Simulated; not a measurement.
**Pd(111) / 4 layers Ru(0001) / Pd(111): conductance against the set of pseudopotentials**

Wanted: the least effort in the set of pseudopotentials that serves for the transmission of Pd(111) / 4 layers Ru(0001) / Pd(111).

Calculated with the unnamed code; unnamed-code plane-wave DFT, PBE, JTH PAW files; ballistic transport by layer matching (Landauer), zero bias, in the first sound run; inputs show where later runs differ.

### Step 1. Set-up

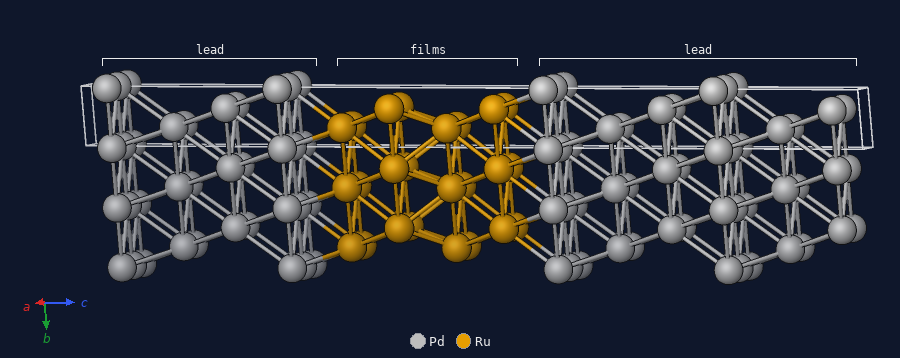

The cell as given, from the side, with the c axis across the page (palladium light grey, ruthenium orange). 2×3×1 cells are drawn. Some periodic images of atoms are drawn too.

The cell holds 14 atoms: 10 Pd and 4 Ru. Cell: a = 2.751 Å, b = 2.751 Å, c = 30.745 Å, α = 90.0°, β = 90.0°, γ = 120.0°. It derives from Pd and Ru. Regions: lead, 10 atoms (10 Pd); films, 4 atoms (4 Ru). The structure is stacked along c, and the current runs across the ab planes.

Coordinates:

```cif
data_structure
_symmetry_space_group_name_H-M 'P 1'
_symmetry_Int_Tables_number 1
_cell_length_a 2.7505
_cell_length_b 2.7505
_cell_length_c 30.7455
_cell_angle_alpha 90.000
_cell_angle_beta 90.000
_cell_angle_gamma 120.000
_cell_volume 201.44
loop_
_atom_site_label
_atom_site_type_symbol
_atom_site_fract_x
_atom_site_fract_y
_atom_site_fract_z
_atom_site_occupancy
Pd1 Pd 0.00000 0.00000 0.03652 1
Pd2 Pd 0.33333 0.66667 0.10957 1
Pd3 Pd 0.66667 0.33333 0.18261 1
Pd4 Pd 0.00000 0.00000 0.25565 1
Ru5 Ru 0.33333 0.66667 0.32587 1
Ru6 Ru 0.66667 0.33333 0.39326 1
Ru7 Ru 0.33333 0.66667 0.46065 1
Ru8 Ru 0.66667 0.33333 0.52804 1
Pd9 Pd 0.00000 0.00000 0.59826 1
Pd10 Pd 0.33333 0.66667 0.67130 1
Pd11 Pd 0.66667 0.33333 0.74435 1
Pd12 Pd 0.00000 0.00000 0.81739 1
Pd13 Pd 0.33333 0.66667 0.89043 1
Pd14 Pd 0.66667 0.33333 0.96348 1
```

### Step 2. Rung 1

This rung of a ladder sets the set of pseudopotentials to jth, with a cutoff of 1800 eV. Energies from -0.27 to 0.27 eV in steps of 0.036 eV cover the slope of the Fermi function at 300 K, so the program can form a conductance.

Contents of input.yaml:

```yaml
crystal:
  lattice:
    - [2.7505039575, 0.0, 0.0]
    - [-1.3752519787, 2.3820063004, 0.0]
    - [0.0, 0.0, 30.7454579997]
  atoms:
    - { symbol: Pd, position: [0.0, 0.0, 0.036522095] }
    - { symbol: Pd, position: [0.3333333333, 0.6666666667, 0.1095662851] }
    - { symbol: Pd, position: [0.6666666667, 0.3333333333, 0.1826104751] }
    - { symbol: Pd, position: [0.0, 0.0, 0.2556546652] }
    - { symbol: Ru, position: [0.3333333333, 0.6666666667, 0.3258715226] }
    - { symbol: Ru, position: [0.6666666667, 0.3333333333, 0.3932610475] }
    - { symbol: Ru, position: [0.3333333333, 0.6666666667, 0.4606505724] }
    - { symbol: Ru, position: [0.6666666667, 0.3333333333, 0.5280400973] }
    - { symbol: Pd, position: [0.0, 0.0, 0.5982569548] }
    - { symbol: Pd, position: [0.3333333333, 0.6666666667, 0.6713011448] }
    - { symbol: Pd, position: [0.6666666667, 0.3333333333, 0.7443453348] }
    - { symbol: Pd, position: [0.0, 0.0, 0.8173895249] }
    - { symbol: Pd, position: [0.3333333333, 0.6666666667, 0.8904337149] }
    - { symbol: Pd, position: [0.6666666667, 0.3333333333, 0.963477905] }
kpoints:
  mp_grid: { grid: [13, 13, 1] }
hamiltonian:
  xc: pbe
  pseudopotentials: { kind: paw, source: jth }
scf:
  occupations: { method: fermi_dirac, width: 0.1 }
output:
  transmission:
    leads: [[0, 1]]
    kmesh: [20, 20]
    e_range: [-0.27, 0.27]
    de: 0.036
```

The run is started by

```sh
$ dft run input.yaml --threads 4 --pin off --max-ram 8192MiB --backend cpu --events-out ev --progress --plain --runs-dir out
```

Numbers of over 12 decimals in the logs are rounded to 6 here.

Log:

```text
Warning: <dir> the checks of this Pd dataset prove no rule for summing its radial tables, as where they were carried onto another mesh than they were made on, and Gregory's rule is taken, under which a leading mesh point left out moves its sums only by what lay on the interval it spanned. That does not make them correct, and they differ from Quantum ESPRESSO's on this file; a re-export a fraction of a mesh step off can move them. hamiltonian.pseudopotentials.radial_quadrature: simpson_from_first_knot sums it by `pw.x`'s rule; on a PAW file no value gives `pw.x`'s numbers. What more to know: hamiltonian.pseudopotentials.radial_quadrature, in the input reference
Warning: <dir> the checks of this Ru dataset prove no rule for summing its radial tables, as where they were carried onto another mesh than they were made on, and Gregory's rule is taken, under which a leading mesh point left out moves its sums only by what lay on the interval it spanned. That does not make them correct, and they differ from Quantum ESPRESSO's on this file; a re-export a fraction of a mesh step off can move them. hamiltonian.pseudopotentials.radial_quadrature: simpson_from_first_knot sums it by `pw.x`'s rule; on a PAW file no value gives `pw.x`'s numbers. What more to know: hamiltonian.pseudopotentials.radial_quadrature, in the input reference
Engine: dft, x86_64-unknown-linux-gnu
Pseudopotentials: kind: paw
Pseudopotential: Pd, paw, valence charge 18, recommended cutoff 1110 eV (normal), Pd.paw
Pseudopotential: Ru, paw, valence charge 16, recommended cutoff 1800 eV (normal), Ru.paw
Functional definition: PBE
  parameter kappa = 0.804
  parameter beta = 0.066725
  exchange = pbe_x(kappa = kappa, mu = beta*pi^2/3)
  correlation = pbe_c(beta = beta)
Crystal: 14 atoms, lattice volume = 201.436 Å³
Basis set: ecut = 1800 eV, 35145 PW (Γ)
Bands: 147, of which v1, the nominal top of the filled ones, is band 122 counted from 1 (121 counted from 0)
Symmetry: 12 space group operations
Space group: P-3m1 (ITA 164), of the structure as read, at distance tolerance 5.9e-5 Å
k-points: 21 of 169
Non-local potential: Pd, projectors of the file, l = 0: 2, l = 1: 2, l = 2: 2
Non-local potential: Ru, projectors of the file, l = 0: 2, l = 1: 2, l = 2: 2
PAW form: soft (Blöchl's): semilocal exchange-correlation on the pseudo side does not see the compensation charge
PAW one-centre angular grid: Pd, 590 points (default); XC on 134 of its mesh's 942 points in the sphere
PAW one-centre angular grid: Ru, 590 points (default); XC on 64 Gauss nodes
Initial density: superposition of atomic densities (chi_scale 0.1, normalization cell)
Initial wavefunctions: pseudopotential atomic-orbital guess
Functional: x = pbe(κ = 0.804, μ = 0.219515), c = pbe(β = 0.066725)
SCF iter   1: F=—  HF=-93162.170152 eV  |F-HF|=—  |Δ(HF+E_count)|=         —  Δρ=9.02e-2  dr2=1.60e1  ethr=3.10e-3  ⟨swp⟩=11.4  Hψ=18768  notcnv=0  defer=106
preconditioner: auto → Kerker (q_TF=auto, 2.817 Å⁻¹)  [metal: Δε(μ)=0.006 eV  Ē_g=7.515 eV  σ=0.100 eV  W_gap=0.01  n_scr=80 (ndim 8)  ℏωp=30.1 eV  f_vac=0.000  D(μ)=21.29/eV (n_scr^D=252)]
SCF iter   2: F=—  HF=-93158.624819 eV  |F-HF|=—  |Δ(HF+E_count)|=    3.55e0  Δρ=4.60e-2  dr2=4.37e0  ethr=3.10e-3  ⟨swp⟩=2.2  Hψ=5275  notcnv=0  defer=145
SCF iter   3: F=—  HF=-93157.339772 eV  |F-HF|=—  |Δ(HF+E_count)|=    1.29e0  Δρ=9.01e-3  dr2=1.44e0  ethr=1.79e-3  ⟨swp⟩=2.5  Hψ=4704  notcnv=0  defer=145
SCF iter   4: F=—  HF=-93157.316049 eV  |F-HF|=—  |Δ(HF+E_count)|=   2.37e-2  Δρ=4.64e-3  dr2=7.78e-1  ethr=5.88e-4  ⟨swp⟩=1.8  Hψ=3426  notcnv=0  defer=145
SCF iter   5: F=—  HF=-93157.309477 eV  |F-HF|=—  |Δ(HF+E_count)|=   6.57e-3  Δρ=1.36e-3  dr2=6.66e-2  ethr=3.19e-4  ⟨swp⟩=2.0  Hψ=3076  notcnv=0  defer=145
SCF iter   6: F=—  HF=-93157.308899 eV  |F-HF|=—  |Δ(HF+E_count)|=   5.78e-4  Δρ=2.55e-4  dr2=2.55e-4  ethr=2.73e-5  ⟨swp⟩=2.0  Hψ=3207  notcnv=0  defer=145
SCF iter   7: F=—  HF=-93157.308917 eV  |F-HF|=—  |Δ(HF+E_count)|=   1.78e-5  Δρ=1.53e-4  dr2=5.48e-5  ethr=1.04e-7  ⟨swp⟩=2.5  Hψ=5462  notcnv=0  defer=145
SCF iter   8: F=—  HF=-93157.309194 eV  |F-HF|=—  |Δ(HF+E_count)|=   2.76e-4  Δρ=8.51e-5  dr2=2.14e-5  ethr=2.25e-8  ⟨swp⟩=2.0  Hψ=5246  notcnv=0  defer=145
SCF iter   9: F=—  HF=-93157.309190 eV  |F-HF|=—  |Δ(HF+E_count)|=   3.52e-6  Δρ=2.36e-5  dr2=6.44e-6  ethr=8.79e-9  ⟨swp⟩=2.4  Hψ=5127  notcnv=0  defer=148
SCF iter  10: F=—  HF=-93157.309190 eV  |F-HF|=—  |Δ(HF+E_count)|=   2.16e-7  Δρ=3.45e-6  dr2=5.52e-7  ethr=2.64e-9  ⟨swp⟩=1.0  Hψ=2939  notcnv=0  defer=148
SCF iter  11: F=-93157.309190 eV  HF=-93157.309190 eV  |F-HF|=2.17e-8  |Δ(HF+E_count)|=   2.25e-8  Δρ=3.19e-6  dr2=2.23e-8  ethr=4.10e-11  ⟨swp⟩=13.1  Hψ=12821  notcnv=0
SCF 1 converged in 11 iterations: F = -93157.309190 eV  dr2 = 2.23e-8
  greatest PAW one-centre occupation: 1.000 electrons in one spin orbital (limit 2), on the Pd atom at site 9 (counted from 0), in its partial waves of l = 0
transmission: 354 of 3476 steps passed
transmission: 702 of 3476 steps passed
[...]
transmission: 3476 of 3476 steps passed
SCF converged after 11 iterations
Free energy (F): -93157.309190 eV
Harris-Foulkes:  -93157.309190 eV  (|F-HF|=2.17e-8)
Internal energy: -93156.625960 eV  (E = F + TS)
E sigma→0 (E₀):  -93156.967575 eV
Entropy (-TS):   -0.683230 eV (-48.802 meV/atom)
Fermi energy:    24.244499 eV
--- Per-component energies (eV) ---
  E_band       = -752.739557
  E_kinetic    = 4858.281706
  E_local      = -16038.915684  (includes V_loc(G=0)·N_el)
  E_nonlocal   = -1652.262814
  E_hartree    = 5548.636837
  E_xc         = -1590.461759
  E_vxc        = -1897.455448  (∫ρ·V_xc dr)
  E_paw        = -47993.302442  (= ΣΔE_a)
  E_vpaw       = 2880.351000  (= ΣTr[D̂ρ^β])
  E_aug_tail   = 0.000135  (compensation charges beyond the density's cutoff)
  E_ewald      = -36288.601939
  E_smearing   = -0.683230  (= −TS)
  E_closure    = 0.000000  (closes the sum)
  Σ components = -93157.309190   (vs F -93157.309190, Δ=0.00e0)
--- Band table (eV; the first three rows and the last of 21) ---
  k-point 0: bands = [... 118 lower, 23.1478, 23.1478, 23.1512, 23.2335, 23.2335, 23.4195, 23.4195, 23.6725, ... 21 higher]
  k-point 1: bands = [... 118 lower, 23.1036, 23.1798, 23.1817, 23.2480, 23.2685, 23.2880, 23.4381, 23.5633, ... 21 higher]
  k-point 2: bands = [... 118 lower, 22.9628, 23.0967, 23.1358, 23.2674, 23.3747, 23.4591, 23.4895, 23.5146, ... 21 higher]
  k-point 20: bands = [... 118 lower, 24.0559, 24.1330, 24.1880, 25.0486, 25.0989, 25.2049, 25.3946, 25.6057, ... 21 higher]
--- Transmission ---
  basis      : 253 plane waves across, 79 finite elements along
  points     : 44, standing for a mesh of 20 x 20
  filling    : by the input's occupations and mesh, since the crystals that have channels conduct as metals do. If one of these is a semiconductor, that mesh has misplaced its level
  energies   : 16 from -0.270000 to 0.270000 eV about the Fermi level, 0.036000 eV apart; the leads are filled to 0.000000 eV, and channels, transmission and decay are at 0.018000 eV
  crystal 0  : Pd1, at the sites [0, 1], period 2.2458 Å, over 22.46 Å; its Hamiltonian steps by up to 5.4 meV
    offset         : up to 0.0000 Å between an atom of the period and one for which it stands
    filled         : 45.8 meV over the level at which it is neutral
    channels       : 1.292500e0 a spin
    conductance    : 1.5612e15 S/m² at 300 K; may be off by some 0.0 % by where its bands' edges are placed, 5.0 % from the k-mesh, 15.5 % from the distance to neutral
    slowest decay  : 0.1757 /Å at (0.3500, 0.3000)
  junction   : crystal 0 to crystal 0, -1.57 to 26.93 Å
    transmission   : 5.378356e-1 a spin
    conductance    : 6.4033e14 S/m² at 300 K (6.3210e14 on every other point, 6.3879e14 on every other energy)
    error estimate : 0.2 % from the energy spacing and 1.1 % from band edges of the leads and from resonances (wavevectors taken as independent; lower de), 11.5 % from the k-mesh, 6.9 % from the steps of its leads' Hamiltonians or their offsets (lay more layers), 5.0 % from the distance to neutral
    resistance     : 9.2118e-4 Ω µm² beyond half of each lead's own
```

Run time: 19 min. Hardware: 4 threads of Intel Xeon Platinum 8488C (Sapphire Rapids), shared host; peak memory 6.1 GiB.

In the SCF lines HF is the Harris–Foulkes energy and dr2 the Hartree energy of the density residual, in eV; the loop may stop once dr2 is under the threshold and the program's other checks hold. Hψ counts applications of the Hamiltonian.

This step gave:

- free energy: -93157.3092 eV
- energy at zero smearing: -93156.9676 eV
- Fermi energy: 24.24 eV
- cell area: 6.552 Å²
- step of the lead's potential: 5.4 meV
- ballistic conductance of the lead: 1.56e15 S/m²
- estimated errors of the lead's conductance: 0, 5, 15.5 % (band edges, k-mesh, distance from neutral)
- lead conductance per cell: 1.320 G₀
- conductance of the junction: 6.40e14 S/m²
- junction conductance per cell: 0.5415 G₀
- estimated errors of the junction's conductance: 0.2, 1.1, 11.5, 6.9, 5 % (energy step, band edges, k-mesh, leads' steps, distance from neutral)
- area resistance that the stack adds (contact term taken off, spin by spin): 0.9212 fΩ m²

Per spin. The transmission, zone mean by energy, zero at the Fermi level:

```csv
energy (eV),"transmission, zone mean"
-0.270,0.797
-0.234,0.766
-0.198,0.780
-0.162,0.718
-0.126,0.706
-0.090,0.636
-0.054,0.546
-0.018,0.531
0.018,0.538
0.054,0.521
0.090,0.525
0.126,0.504
0.162,0.488
0.198,0.401
0.234,0.347
0.270,0.288
```

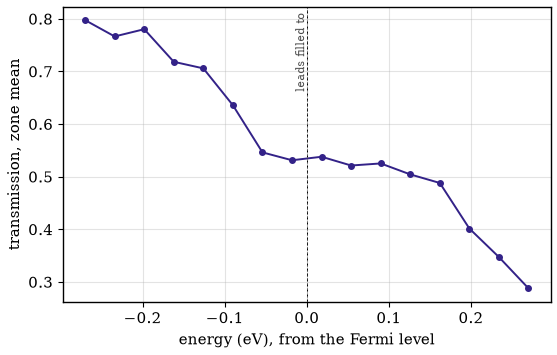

Transmission, zone mean, plotted against energy.

Per spin. Open channels, zone mean, lead against energy, zero at the Fermi level:

```csv
energy (eV),"open channels, zone mean, lead"
-0.270,1.88
-0.234,2.00
-0.198,2.01
-0.162,2.16
-0.126,1.97
-0.090,1.75
-0.054,1.58
-0.018,1.32
0.018,1.29
0.054,1.07
0.090,0.932
0.126,0.887
0.162,0.858
0.198,0.873
0.234,0.618
0.270,0.497
```

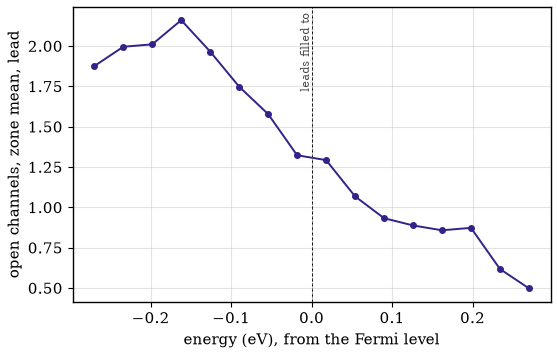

Open channels, zone mean, lead, plotted against energy.

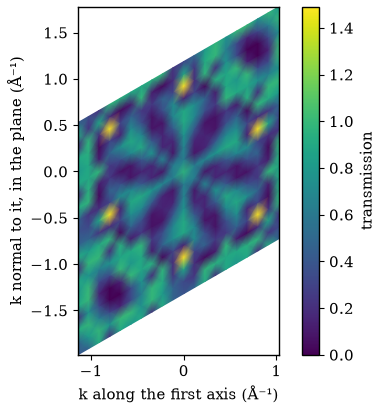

Transmission over k1 and k2. At -0.0180 eV from the Fermi level (the log's summary may quote the solved energy on the other side of it).

The lead's potential steps by 5.4 meV from period to period, small in itself. The program estimates the junction's conductance to 12 % from the k-mesh, 5 % from the leads' distance from neutral and 6.9 % from their steps.

By hand: 1/G − 1/G_lead = 1/0.6403 − 1/1.561 = 0.921 fΩ m² with G in 10¹⁵ S/m².

### Step 3. Rung 2, cutoff 1142.88 eV

This rung of a ladder sets the set of pseudopotentials to nc-default, with a cutoff of 1142.88 eV.

This step: unnamed-code plane-wave DFT, PBE, norm-conserving files; ballistic transport by layer matching (Landauer), zero bias (unnamed code).

input.yaml: that of step 2 with these lines changed.

```diff
@@ -24,3 +24,3 @@
   xc: pbe
-  pseudopotentials: { kind: paw, source: jth }
+  pseudopotentials: { kind: nc }
 scf:
```

Log:

```text
[...]
Crystal: 14 atoms, lattice volume = 201.436 Å³
Basis set: ecut = 1142.878222 eV, 17683 PW (Γ)
Bands: 147, of which v1, the nominal top of the filled ones, is band 122 counted from 1 (121 counted from 0)
Symmetry: 12 space group operations
[...]
k-points: 21 of 169
[...]
--- Transmission ---
  basis      : 163 plane waves across, 80 finite elements along
  points     : 44, standing for a mesh of 20 x 20
[...]
filled         : 46.1 meV over the level at which it is neutral
    channels       : 1.292500e0 a spin
[...]
slowest decay  : 0.1748 /Å at (0.3500, 0.3000)
  junction   : crystal 0 to crystal 0, -2.25 to 26.25 Å
    transmission   : 5.330891e-1 a spin
[...]
resistance     : 9.3556e-4 Ω µm² beyond half of each lead's own
[key lines of the parts left out:]
SCF converged after 23 iterations
Free energy (F): -47859.265259 eV
Fermi energy:    20.983038 eV
```

Wall time 6.1 min (4 threads); peak memory 3.1 GiB; 22 min of CPU time.

Numbers from this step:

```yaml
free_energy: -47859.2653 eV
energy_at_zero_smearing: -47858.9234 eV
fermi_energy: 20.98 eV
step_of_the_lead_s_potential: 5.5 meV
ballistic_conductance_of_the_lead: 1.57e15 S/m²
estimated_errors_of_the_lead_s_conductance: 0, 5, 15.4 % (band edges, k-mesh, distance from neutral)
lead_conductance_per_cell: 1.327 G₀
conductance_of_the_junction: 6.36e14 S/m²
junction_conductance_per_cell: 0.5376 G₀
estimated_errors_of_the_junction_s_conductance: 0.3, 1.8, 11.6, 6.5, 5.1 % (energy step, band edges, k-mesh, leads' steps, distance from neutral)
area_resistance_that_the_stack_adds_contact_term_taken_off_spin_by_spin: 0.9356 fΩ m²
```

The conductance of the junction is 6.4e14 S/m², 0.71 % under the 6.4e14 S/m² of the last finished run, within the error estimates, leads' steps apart, of 12 and 12 %.

### Step 4. Rung 3, cutoff 1142.88 eV

This rung of a ladder sets the set of pseudopotentials to nc-standard, with a cutoff of 1142.88 eV.

This step: unnamed-code plane-wave DFT, PBE, norm-conserving files (standard); ballistic transport by layer matching (Landauer), zero bias (unnamed code).

input.yaml: that of step 3 with these lines changed.

```diff
@@ -24,3 +24,3 @@
   xc: pbe
-  pseudopotentials: { kind: nc }
+  pseudopotentials: { kind: nc, accuracy: standard }
 scf:
```

Log:

```text
[...]
Crystal: 14 atoms, lattice volume = 201.436 Å³
Basis set: ecut = 1142.878222 eV, 17683 PW (Γ)
Bands: 147, of which v1, the nominal top of the filled ones, is band 122 counted from 1 (121 counted from 0)
Symmetry: 12 space group operations
[...]
k-points: 21 of 169
[...]
--- Transmission ---
  basis      : 163 plane waves across, 80 finite elements along
  points     : 44, standing for a mesh of 20 x 20
[...]
filled         : 45.7 meV over the level at which it is neutral
    channels       : 1.292500e0 a spin
[...]
slowest decay  : 0.1746 /Å at (0.3500, 0.3000)
  junction   : crystal 0 to crystal 0, -2.25 to 26.25 Å
    transmission   : 5.330986e-1 a spin
[...]
resistance     : 9.3356e-4 Ω µm² beyond half of each lead's own
[key lines of the parts left out:]
SCF converged after 23 iterations
Free energy (F): -47870.572220 eV
Fermi energy:    20.976513 eV
```

Elapsed: 5.8 min, on 4 threads; peak memory 3 GiB; 21 min of CPU time.

This step gave:

| Item | Value |
| --- | --- |
| free energy | -47870.5722 eV |
| energy at zero smearing | -47870.2300 eV |
| estimated errors of the lead's conductance | 0, 5, 15.3 % (band edges, k-mesh, distance from neutral) |
| lead conductance per cell | 1.325 G₀ |
| junction conductance per cell | 0.5380 G₀ |
| estimated errors of the junction's conductance | 0.4, 0, 11.5, 59.4, 5 % (energy step, band edges, k-mesh, leads' steps, distance from neutral) |
| area resistance that the stack adds (contact term taken off, spin by spin) | 0.9336 fΩ m² |

Per spin. Transmission, zone mean against energy, zero at the Fermi level:

```csv
energy (eV),"transmission, zone mean"
-0.270,0.783
-0.234,0.759
-0.198,0.772
-0.162,0.712
-0.126,0.699
-0.090,0.615
-0.054,0.544
-0.018,0.528
0.018,0.533
0.054,0.511
0.090,0.526
0.126,0.502
0.162,0.478
0.198,0.395
0.234,0.348
0.270,0.286
```

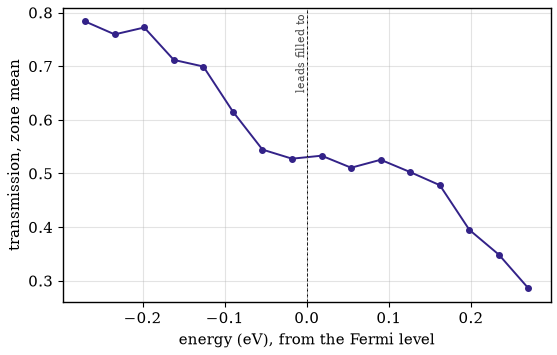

Transmission, zone mean, plotted against energy.

The conductance of the junction is 6.4e14 S/m², 0.077 % over the 6.4e14 S/m² of the last finished run, within the error estimates, leads' steps apart, of 12 and 12 %. The estimate from the leads' steps, 59 %, is larger still.

(Part 1 of 2 ends here.)

[Logs are printed without paths, hosts, clocks, repeated set-up lines and the standing remarks that a program may print on its own settings, such as how far it seeks lower states.]

[Hosts, paths, dates, database ids (printed as entryN), source tags and the programs' standing remarks are cut or masked in the printed files.]
